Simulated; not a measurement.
## Molecular dynamics of C$_{3}$H$_{10}$OSi (part 1 of 4)

- system: C$_{3}$H$_{10}$OSi
- method: RKS BHLYP-D4/6-31G*

It belongs to a series of runs on one base structure; here: dynamics from the highest image of the converged band. Figures and captions count atoms from 1; the log counts them from 0 in places.

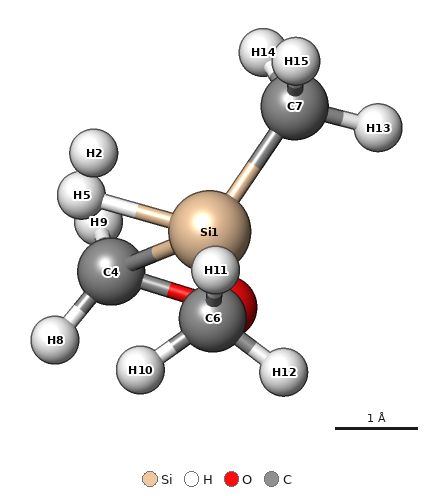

The input geometry (ball-and-stick view, seen at a tilt; atoms are numbered from 1 in the order of the input). Bond lengths as drawn: C–H 1.08 to 1.09 Å, C–O 1.47 Å, C–Si 1.85 to 1.97 Å, H–Si 1.65 Å and O–Si 1.65 Å.

## The input
```yaml
crystal:
  periodic: [false, false, false]
  atoms:
    - { symbol: Si, position_ang: [-0.154664, 0.045294, 0.036121] }
    - { symbol: H, position_ang: [1.379808, -0.234635, -0.922743] }
    - { symbol: O, position_ang: [-0.51522, -0.144823, 1.638261] }
    - { symbol: C, position_ang: [0.883663, -0.584303, 1.586641] }
    - { symbol: H, position_ang: [1.416244, -0.451775, 0.091253] }
    - { symbol: C, position_ang: [-1.080528, -1.189855, -0.991361] }
    - { symbol: C, position_ang: [-0.156314, 1.843557, -0.417282] }
    - { symbol: H, position_ang: [0.988175, -1.629876, 1.855608] }
    - { symbol: H, position_ang: [1.527374, 0.051014, 2.185275] }
    - { symbol: H, position_ang: [-0.70312, -2.19138, -0.797924] }
    - { symbol: H, position_ang: [-0.985691, -0.989996, -2.054299] }
    - { symbol: H, position_ang: [-2.134086, -1.180784, -0.720556] }
    - { symbol: H, position_ang: [-1.070288, 2.314642, -0.06171] }
    - { symbol: H, position_ang: [0.678415, 2.349925, 0.062153] }
    - { symbol: H, position_ang: [-0.07387, 1.992994, -1.48964] }
basis:
  gaussian: { orbitals: "6-31G*" }
hamiltonian:
  xc: { name: BHLYP }
  dispersion: d4
md:
  timestep: 0.5
  n_steps: 200
  ensemble: nve
  temperature: 300.0
  initial_velocities: maxwell_boltzmann
  seed: 4331
```

Run as:
```bash
dft run input.yaml --threads 2 --pin off --max-ram 3072MiB --backend cpu --events-out ev --progress --plain --runs-dir out
```

## Log
```
Engine: dft, x86_64-unknown-linux-gnu
Functional definition: BHLYP
  parameter a = 0.5
  exchange = (1 - a)*b88_x + a*exact_x
  correlation = lyp_c
1149 factors; integrals over basis functions are off by at most 5.1e-4 eV
mean field evaluation 1: about -13185.5702 eV, gradient 5.6e1 eV
mean field evaluation 2: about -13185.9123 eV, gradient 5.6e1 eV
mean field evaluation 4: about -13192.0973 eV, gradient 2.0e0 eV
mean field evaluation 8: about -13192.1553 eV, gradient 1.5e-1 eV
mean field evaluation 16: about -13192.1553 eV, gradient 7.7e-5 eV
mean field -13192.15534768 eV, -484.8027670631 hartree, gradient 7.7e-5 eV, S^2 0.000000; 0 other end points of the search recorded, 0 dependent functions left out
the calculation of the forces begins
reference -13192.15549259 eV, -484.8027723886 hartree; 25, 25 occupied and 74, 74 virtual orbitals, 1149 factors
md step     0: t =     0.00 fs  T =   300.0 K  F+E_penalty+E_count = -13192.52924654 eV  E_kin = 0.504114 eV  conserved = -13192.02513254 eV  (26 SCF iters)
these checks for a lower state are left out or cut short: starts, cluster_reference, orbital_swaps, neighbouring_geometries, increment
1149 factors; integrals over basis functions are off by at most 5.2e-4 eV
mean field -13192.14093028 eV, -484.8022372335 hartree, gradient 2.5e-5 eV, S^2 0.000000; 0 other end points of the search recorded, 0 dependent functions left out
the calculation of the forces begins
reference -13192.14107547 eV, -484.8022425690 hartree; 25, 25 occupied and 74, 74 virtual orbitals, 1149 factors
md step     1: t =     0.50 fs  T =   292.7 K  F+E_penalty+E_count = -13192.51662921 eV  E_kin = 0.491829 eV  conserved = -13192.02479989 eV  (31 SCF iters, 3 dispersion substeps)
[... from here on the SCF iterations and repeated set-up lines of each step are left out, up to the last step ...]
md step     2: t =     1.00 fs  T =   273.0 K  F+E_penalty+E_count = -13192.48286112 eV  E_kin = 0.458708 eV  conserved = -13192.02415324 eV  (31 SCF iters, 3 dispersion substeps)
md step     3: t =     1.50 fs  T =   246.6 K  F+E_penalty+E_count = -13192.43771706 eV  E_kin = 0.414310 eV  conserved = -13192.02340699 eV  (31 SCF iters, 3 dispersion substeps)
md step     4: t =     2.00 fs  T =   220.2 K  F+E_penalty+E_count = -13192.39281503 eV  E_kin = 0.370072 eV  conserved = -13192.02274331 eV  (26 SCF iters, 3 dispersion substeps)
md step     5: t =     2.50 fs  T =   200.2 K  F+E_penalty+E_count = -13192.35865480 eV  E_kin = 0.336370 eV  conserved = -13192.02228466 eV  (26 SCF iters, 3 dispersion substeps)
md step     6: t =     3.00 fs  T =   190.7 K  F+E_penalty+E_count = -13192.34257263 eV  E_kin = 0.320483 eV  conserved = -13192.02208925 eV  (27 SCF iters, 3 dispersion substeps)
md step     7: t =     3.50 fs  T =   193.8 K  F+E_penalty+E_count = -13192.34774397 eV  E_kin = 0.325586 eV  conserved = -13192.02215772 eV  (27 SCF iters, 3 dispersion substeps)
md step     8: t =     4.00 fs  T =   208.7 K  F+E_penalty+E_count = -13192.37315206 eV  E_kin = 0.350709 eV  conserved = -13192.02244354 eV  (31 SCF iters, 3 dispersion substeps)
md step     9: t =     4.50 fs  T =   233.0 K  F+E_penalty+E_count = -13192.41435583 eV  E_kin = 0.391491 eV  conserved = -13192.02286435 eV  (31 SCF iters, 3 dispersion substeps)
md step    10: t =     5.00 fs  T =   262.8 K  F+E_penalty+E_count = -13192.46484201 eV  E_kin = 0.441526 eV  conserved = -13192.02331609 eV  (31 SCF iters, 3 dispersion substeps)
md step    11: t =     5.50 fs  T =   293.9 K  F+E_penalty+E_count = -13192.51751349 eV  E_kin = 0.493808 eV  conserved = -13192.02370558 eV  (31 SCF iters, 3 dispersion substeps)
md step    12: t =     6.00 fs  T =   322.3 K  F+E_penalty+E_count = -13192.56549783 eV  E_kin = 0.541574 eV  conserved = -13192.02392355 eV  (30 SCF iters, 3 dispersion substeps)
md step    13: t =     6.50 fs  T =   347.6 K  F+E_penalty+E_count = -13192.60793734 eV  E_kin = 0.584167 eV  conserved = -13192.02377062 eV  (30 SCF iters, 3 dispersion substeps)
md step    14: t =     7.00 fs  T =   375.2 K  F+E_penalty+E_count = -13192.65422742 eV  E_kin = 0.630460 eV  conserved = -13192.02376783 eV  (30 SCF iters, 3 dispersion substeps)
md step    15: t =     7.50 fs  T =   406.0 K  F+E_penalty+E_count = -13192.70624282 eV  E_kin = 0.682291 eV  conserved = -13192.02395232 eV  (30 SCF iters, 3 dispersion substeps)
md step    16: t =     8.00 fs  T =   440.4 K  F+E_penalty+E_count = -13192.76403058 eV  E_kin = 0.740008 eV  conserved = -13192.02402301 eV  (30 SCF iters, 3 dispersion substeps)
md step    17: t =     8.50 fs  T =   481.3 K  F+E_penalty+E_count = -13192.83206092 eV  E_kin = 0.808799 eV  conserved = -13192.02326201 eV  (28 SCF iters, 3 dispersion substeps)
md step    18: t =     9.00 fs  T =   538.4 K  F+E_penalty+E_count = -13192.92655731 eV  E_kin = 0.904722 eV  conserved = -13192.02183565 eV  (30 SCF iters, 3 dispersion substeps)
md step    19: t =     9.50 fs  T =   623.5 K  F+E_penalty+E_count = -13193.06960117 eV  E_kin = 1.047708 eV  conserved = -13192.02189281 eV  (30 SCF iters, 3 dispersion substeps)
md step    20: t =    10.00 fs  T =   734.4 K  F+E_penalty+E_count = -13193.25878691 eV  E_kin = 1.234121 eV  conserved = -13192.02466543 eV  (31 SCF iters, 3 dispersion substeps)
md step    21: t =    10.50 fs  T =   847.6 K  F+E_penalty+E_count = -13193.45214635 eV  E_kin = 1.424346 eV  conserved = -13192.02780022 eV  (31 SCF iters, 3 dispersion substeps)
md step    22: t =    11.00 fs  T =   935.6 K  F+E_penalty+E_count = -13193.60087062 eV  E_kin = 1.572128 eV  conserved = -13192.02874221 eV  (31 SCF iters, 3 dispersion substeps)
md step    23: t =    11.50 fs  T =   987.5 K  F+E_penalty+E_count = -13193.68686535 eV  E_kin = 1.659338 eV  conserved = -13192.02752729 eV  (31 SCF iters, 3 dispersion substeps)
md step    24: t =    12.00 fs  T =  1011.7 K  F+E_penalty+E_count = -13193.72544245 eV  E_kin = 1.699969 eV  conserved = -13192.02547300 eV  (31 SCF iters, 3 dispersion substeps)
md step    25: t =    12.50 fs  T =  1025.6 K  F+E_penalty+E_count = -13193.74704298 eV  E_kin = 1.723389 eV  conserved = -13192.02365405 eV  (31 SCF iters, 3 dispersion substeps)
md step    26: t =    13.00 fs  T =  1045.5 K  F+E_penalty+E_count = -13193.77938541 eV  E_kin = 1.756816 eV  conserved = -13192.02256959 eV  (31 SCF iters, 3 dispersion substeps)
md step    27: t =    13.50 fs  T =  1080.6 K  F+E_penalty+E_count = -13193.83806415 eV  E_kin = 1.815836 eV  conserved = -13192.02222816 eV  (30 SCF iters, 3 dispersion substeps)
md step    28: t =    14.00 fs  T =  1133.7 K  F+E_penalty+E_count = -13193.92762052 eV  E_kin = 1.905002 eV  conserved = -13192.02261894 eV  (30 SCF iters, 3 dispersion substeps)
md step    29: t =    14.50 fs  T =  1201.4 K  F+E_penalty+E_count = -13194.04277003 eV  E_kin = 2.018821 eV  conserved = -13192.02394855 eV  (30 SCF iters, 3 dispersion substeps)
md step    30: t =    15.00 fs  T =  1272.0 K  F+E_penalty+E_count = -13194.16358548 eV  E_kin = 2.137374 eV  conserved = -13192.02621186 eV  (30 SCF iters, 3 dispersion substeps)
md step    31: t =    15.50 fs  T =  1325.4 K  F+E_penalty+E_count = -13194.25571369 eV  E_kin = 2.227145 eV  conserved = -13192.02856854 eV  (30 SCF iters, 3 dispersion substeps)
md step    32: t =    16.00 fs  T =  1343.0 K  F+E_penalty+E_count = -13194.28600727 eV  E_kin = 2.256794 eV  conserved = -13192.02921312 eV  (29 SCF iters, 3 dispersion substeps)
md step    33: t =    16.50 fs  T =  1323.3 K  F+E_penalty+E_count = -13194.25019312 eV  E_kin = 2.223634 eV  conserved = -13192.02655939 eV  (30 SCF iters, 3 dispersion substeps)
md step    34: t =    17.00 fs  T =  1291.0 K  F+E_penalty+E_count = -13194.19196074 eV  E_kin = 2.169448 eV  conserved = -13192.02251268 eV  (30 SCF iters, 3 dispersion substeps)
md step    35: t =    17.50 fs  T =  1279.1 K  F+E_penalty+E_count = -13194.17127473 eV  E_kin = 2.149438 eV  conserved = -13192.02183635 eV  (31 SCF iters, 3 dispersion substeps)
md step    36: t =    18.00 fs  T =  1294.1 K  F+E_penalty+E_count = -13194.19914543 eV  E_kin = 2.174552 eV  conserved = -13192.02459339 eV  (27 SCF iters, 3 dispersion substeps)
md step    37: t =    18.50 fs  T =  1314.9 K  F+E_penalty+E_count = -13194.23600020 eV  E_kin = 2.209506 eV  conserved = -13192.02649442 eV  (30 SCF iters, 3 dispersion substeps)
md step    38: t =    19.00 fs  T =  1323.4 K  F+E_penalty+E_count = -13194.24987445 eV  E_kin = 2.223737 eV  conserved = -13192.02613707 eV  (30 SCF iters, 3 dispersion substeps)
md step    39: t =    19.50 fs  T =  1318.8 K  F+E_penalty+E_count = -13194.24107038 eV  E_kin = 2.216101 eV  conserved = -13192.02496919 eV  (30 SCF iters, 3 dispersion substeps)
md step    40: t =    20.00 fs  T =  1309.6 K  F+E_penalty+E_count = -13194.22482711 eV  E_kin = 2.200661 eV  conserved = -13192.02416632 eV  (30 SCF iters, 3 dispersion substeps)
md step    41: t =    20.50 fs  T =  1302.7 K  F+E_penalty+E_count = -13194.21286510 eV  E_kin = 2.188957 eV  conserved = -13192.02390852 eV  (31 SCF iters, 3 dispersion substeps)
md step    42: t =    21.00 fs  T =  1300.0 K  F+E_penalty+E_count = -13194.20831436 eV  E_kin = 2.184415 eV  conserved = -13192.02389893 eV  (31 SCF iters, 3 dispersion substeps)
md step    43: t =    21.50 fs  T =  1301.1 K  F+E_penalty+E_count = -13194.21043255 eV  E_kin = 2.186390 eV  conserved = -13192.02404288 eV  (31 SCF iters, 3 dispersion substeps)
md step    44: t =    22.00 fs  T =  1304.7 K  F+E_penalty+E_count = -13194.21695560 eV  E_kin = 2.192332 eV  conserved = -13192.02462349 eV  (30 SCF iters, 3 dispersion substeps)
md step    45: t =    22.50 fs  T =  1305.1 K  F+E_penalty+E_count = -13194.21890235 eV  E_kin = 2.193109 eV  conserved = -13192.02579355 eV  (30 SCF iters, 3 dispersion substeps)
md step    46: t =    23.00 fs  T =  1292.5 K  F+E_penalty+E_count = -13194.19886307 eV  E_kin = 2.171918 eV  conserved = -13192.02694519 eV  (30 SCF iters, 3 dispersion substeps)
md step    47: t =    23.50 fs  T =  1259.3 K  F+E_penalty+E_count = -13194.14258025 eV  E_kin = 2.116066 eV  conserved = -13192.02651400 eV  (29 SCF iters, 3 dispersion substeps)
md step    48: t =    24.00 fs  T =  1213.4 K  F+E_penalty+E_count = -13194.06222703 eV  E_kin = 2.038894 eV  conserved = -13192.02333347 eV  (29 SCF iters, 3 dispersion substeps)
md step    49: t =    24.50 fs  T =  1183.5 K  F+E_penalty+E_count = -13194.00864403 eV  E_kin = 1.988727 eV  conserved = -13192.01991658 eV  (31 SCF iters, 3 dispersion substeps)
md step    50: t =    25.00 fs  T =  1196.4 K  F+E_penalty+E_count = -13194.03128094 eV  E_kin = 2.010350 eV  conserved = -13192.02093048 eV  (24 SCF iters, 3 dispersion substeps)
md step    51: t =    25.50 fs  T =  1243.6 K  F+E_penalty+E_count = -13194.11510889 eV  E_kin = 2.089729 eV  conserved = -13192.02537984 eV  (31 SCF iters, 3 dispersion substeps)
md step    52: t =    26.00 fs  T =  1288.8 K  F+E_penalty+E_count = -13194.19395506 eV  E_kin = 2.165654 eV  conserved = -13192.02830057 eV  (30 SCF iters, 3 dispersion substeps)
md step    53: t =    26.50 fs  T =  1304.1 K  F+E_penalty+E_count = -13194.21953866 eV  E_kin = 2.191362 eV  conserved = -13192.02817634 eV  (30 SCF iters, 3 dispersion substeps)
md step    54: t =    27.00 fs  T =  1286.8 K  F+E_penalty+E_count = -13194.18870698 eV  E_kin = 2.162265 eV  conserved = -13192.02644187 eV  (29 SCF iters, 3 dispersion substeps)
md step    55: t =    27.50 fs  T =  1250.6 K  F+E_penalty+E_count = -13194.12597060 eV  E_kin = 2.101528 eV  conserved = -13192.02444263 eV  (28 SCF iters, 3 dispersion substeps)
md step    56: t =    28.00 fs  T =  1213.7 K  F+E_penalty+E_count = -13194.06228911 eV  E_kin = 2.039534 eV  conserved = -13192.02275504 eV  (31 SCF iters, 3 dispersion substeps)
md step    57: t =    28.50 fs  T =  1191.6 K  F+E_penalty+E_count = -13194.02404557 eV  E_kin = 2.002393 eV  conserved = -13192.02165234 eV  (31 SCF iters, 3 dispersion substeps)
md step    58: t =    29.00 fs  T =  1194.2 K  F+E_penalty+E_count = -13194.02833371 eV  E_kin = 2.006786 eV  conserved = -13192.02154810 eV  (31 SCF iters, 3 dispersion substeps)
md step    59: t =    29.50 fs  T =  1222.3 K  F+E_penalty+E_count = -13194.07675435 eV  E_kin = 2.053886 eV  conserved = -13192.02286858 eV  (31 SCF iters, 3 dispersion substeps)
md step    60: t =    30.00 fs  T =  1263.6 K  F+E_penalty+E_count = -13194.14884250 eV  E_kin = 2.123412 eV  conserved = -13192.02543042 eV  (30 SCF iters, 3 dispersion substeps)
md step    61: t =    30.50 fs  T =  1296.3 K  F+E_penalty+E_count = -13194.20625851 eV  E_kin = 2.178328 eV  conserved = -13192.02793052 eV  (30 SCF iters, 3 dispersion substeps)
md step    62: t =    31.00 fs  T =  1301.1 K  F+E_penalty+E_count = -13194.21442676 eV  E_kin = 2.186303 eV  conserved = -13192.02812401 eV  (30 SCF iters, 3 dispersion substeps)
md step    63: t =    31.50 fs  T =  1279.6 K  F+E_penalty+E_count = -13194.17513555 eV  E_kin = 2.150145 eV  conserved = -13192.02499104 eV  (30 SCF iters, 3 dispersion substeps)
md step    64: t =    32.00 fs  T =  1258.3 K  F+E_penalty+E_count = -13194.13641830 eV  E_kin = 2.114495 eV  conserved = -13192.02192340 eV  (31 SCF iters, 3 dispersion substeps)
md step    65: t =    32.50 fs  T =  1260.9 K  F+E_penalty+E_count = -13194.14189182 eV  E_kin = 2.118726 eV  conserved = -13192.02316566 eV  (31 SCF iters, 3 dispersion substeps)
md step    66: t =    33.00 fs  T =  1278.0 K  F+E_penalty+E_count = -13194.17401591 eV  E_kin = 2.147505 eV  conserved = -13192.02651099 eV  (31 SCF iters, 3 dispersion substeps)
md step    67: t =    33.50 fs  T =  1282.6 K  F+E_penalty+E_count = -13194.18277413 eV  E_kin = 2.155186 eV  conserved = -13192.02758766 eV  (30 SCF iters, 3 dispersion substeps)
md step    68: t =    34.00 fs  T =  1262.4 K  F+E_penalty+E_count = -13194.14741447 eV  E_kin = 2.121327 eV  conserved = -13192.02608757 eV  (30 SCF iters, 3 dispersion substeps)
md step    69: t =    34.50 fs  T =  1227.3 K  F+E_penalty+E_count = -13194.08622848 eV  E_kin = 2.062352 eV  conserved = -13192.02387673 eV  (30 SCF iters, 3 dispersion substeps)
md step    70: t =    35.00 fs  T =  1195.6 K  F+E_penalty+E_count = -13194.03127142 eV  E_kin = 2.008997 eV  conserved = -13192.02227394 eV  (31 SCF iters, 3 dispersion substeps)
md step    71: t =    35.50 fs  T =  1181.5 K  F+E_penalty+E_count = -13194.00710393 eV  E_kin = 1.985411 eV  conserved = -13192.02169249 eV  (25 SCF iters, 3 dispersion substeps)
md step    72: t =    36.00 fs  T =  1190.6 K  F+E_penalty+E_count = -13194.02277526 eV  E_kin = 2.000669 eV  conserved = -13192.02210666 eV  (25 SCF iters, 3 dispersion substeps)
md step    73: t =    36.50 fs  T =  1219.0 K  F+E_penalty+E_count = -13194.07179421 eV  E_kin = 2.048364 eV  conserved = -13192.02343055 eV  (31 SCF iters, 3 dispersion substeps)
md step    74: t =    37.00 fs  T =  1254.5 K  F+E_penalty+E_count = -13194.13352486 eV  E_kin = 2.108012 eV  conserved = -13192.02551286 eV  (28 SCF iters, 3 dispersion substeps)
md step    75: t =    37.50 fs  T =  1278.5 K  F+E_penalty+E_count = -13194.17611026 eV  E_kin = 2.148330 eV  conserved = -13192.02778048 eV  (31 SCF iters, 3 dispersion substeps)
md step    76: t =    38.00 fs  T =  1272.5 K  F+E_penalty+E_count = -13194.16703046 eV  E_kin = 2.138207 eV  conserved = -13192.02882383 eV  (30 SCF iters, 3 dispersion substeps)
md step    77: t =    38.50 fs  T =  1231.2 K  F+E_penalty+E_count = -13194.09570660 eV  E_kin = 2.068932 eV  conserved = -13192.02677434 eV  (31 SCF iters, 3 dispersion substeps)
md step    78: t =    39.00 fs  T =  1176.4 K  F+E_penalty+E_count = -13193.99874167 eV  E_kin = 1.976724 eV  conserved = -13192.02201791 eV  (31 SCF iters, 3 dispersion substeps)
md step    79: t =    39.50 fs  T =  1148.0 K  F+E_penalty+E_count = -13193.94840073 eV  E_kin = 1.929049 eV  conserved = -13192.01935204 eV  (25 SCF iters, 3 dispersion substeps)
md step    80: t =    40.00 fs  T =  1167.4 K  F+E_penalty+E_count = -13193.98355910 eV  E_kin = 1.961625 eV  conserved = -13192.02193379 eV  (25 SCF iters, 3 dispersion substeps)
md step    81: t =    40.50 fs  T =  1214.8 K  F+E_penalty+E_count = -13194.06738322 eV  E_kin = 2.041391 eV  conserved = -13192.02599228 eV  (30 SCF iters, 3 dispersion substeps)
md step    82: t =    41.00 fs  T =  1255.5 K  F+E_penalty+E_count = -13194.13732307 eV  E_kin = 2.109711 eV  conserved = -13192.02761164 eV  (30 SCF iters, 3 dispersion substeps)
md step    83: t =    41.50 fs  T =  1271.3 K  F+E_penalty+E_count = -13194.16318330 eV  E_kin = 2.136252 eV  conserved = -13192.02693141 eV  (30 SCF iters, 3 dispersion substeps)
md step    84: t =    42.00 fs  T =  1264.8 K  F+E_penalty+E_count = -13194.15070521 eV  E_kin = 2.125262 eV  conserved = -13192.02544349 eV  (31 SCF iters, 3 dispersion substeps)
md step    85: t =    42.50 fs  T =  1247.8 K  F+E_penalty+E_count = -13194.12080263 eV  E_kin = 2.096735 eV  conserved = -13192.02406760 eV  (31 SCF iters, 3 dispersion substeps)
md step    86: t =    43.00 fs  T =  1232.5 K  F+E_penalty+E_count = -13194.09420756 eV  E_kin = 2.071046 eV  conserved = -13192.02316108 eV  (31 SCF iters, 3 dispersion substeps)
md step    87: t =    43.50 fs  T =  1227.0 K  F+E_penalty+E_count = -13194.08472216 eV  E_kin = 2.061824 eV  conserved = -13192.02289786 eV  (31 SCF iters, 3 dispersion substeps)
md step    88: t =    44.00 fs  T =  1233.5 K  F+E_penalty+E_count = -13194.09617113 eV  E_kin = 2.072716 eV  conserved = -13192.02345477 eV  (31 SCF iters, 3 dispersion substeps)
md step    89: t =    44.50 fs  T =  1246.7 K  F+E_penalty+E_count = -13194.11972495 eV  E_kin = 2.094859 eV  conserved = -13192.02486570 eV  (31 SCF iters, 3 dispersion substeps)
md step    90: t =    45.00 fs  T =  1254.2 K  F+E_penalty+E_count = -13194.13421139 eV  E_kin = 2.107612 eV  conserved = -13192.02659946 eV  (30 SCF iters, 3 dispersion substeps)
md step    91: t =    45.50 fs  T =  1243.0 K  F+E_penalty+E_count = -13194.11593500 eV  E_kin = 2.088768 eV  conserved = -13192.02716701 eV  (30 SCF iters, 3 dispersion substeps)
md step    92: t =    46.00 fs  T =  1212.0 K  F+E_penalty+E_count = -13194.06160718 eV  E_kin = 2.036655 eV  conserved = -13192.02495208 eV  (30 SCF iters, 3 dispersion substeps)
md step    93: t =    46.50 fs  T =  1182.5 K  F+E_penalty+E_count = -13194.00848263 eV  E_kin = 1.987089 eV  conserved = -13192.02139396 eV  (27 SCF iters, 3 dispersion substeps)
md step    94: t =    47.00 fs  T =  1182.7 K  F+E_penalty+E_count = -13194.00865492 eV  E_kin = 1.987316 eV  conserved = -13192.02133928 eV  (31 SCF iters, 3 dispersion substeps)
md step    95: t =    47.50 fs  T =  1212.2 K  F+E_penalty+E_count = -13194.06235448 eV  E_kin = 2.036926 eV  conserved = -13192.02542846 eV  (31 SCF iters, 3 dispersion substeps)
md step    96: t =    48.00 fs  T =  1238.5 K  F+E_penalty+E_count = -13194.10992878 eV  E_kin = 2.081226 eV  conserved = -13192.02870255 eV  (30 SCF iters, 3 dispersion substeps)
md step    97: t =    48.50 fs  T =  1232.4 K  F+E_penalty+E_count = -13194.09944347 eV  E_kin = 2.070864 eV  conserved = -13192.02857959 eV  (30 SCF iters, 3 dispersion substeps)
md step    98: t =    49.00 fs  T =  1191.2 K  F+E_penalty+E_count = -13194.02794376 eV  E_kin = 2.001676 eV  conserved = -13192.02626802 eV  (30 SCF iters, 3 dispersion substeps)
md step    99: t =    49.50 fs  T =  1133.4 K  F+E_penalty+E_count = -13193.92813878 eV  E_kin = 1.904590 eV  conserved = -13192.02354914 eV  (30 SCF iters, 3 dispersion substeps)
```

Timing: the BHLYP-D4/6-31G* dynamics run behind this (15 atoms in its input) took 7.9 min on 2 threads of AMD EPYC 7R43 (Zen 3), with a peak memory of 0.24 GiB. The host was shared with other jobs. The program was a development build.
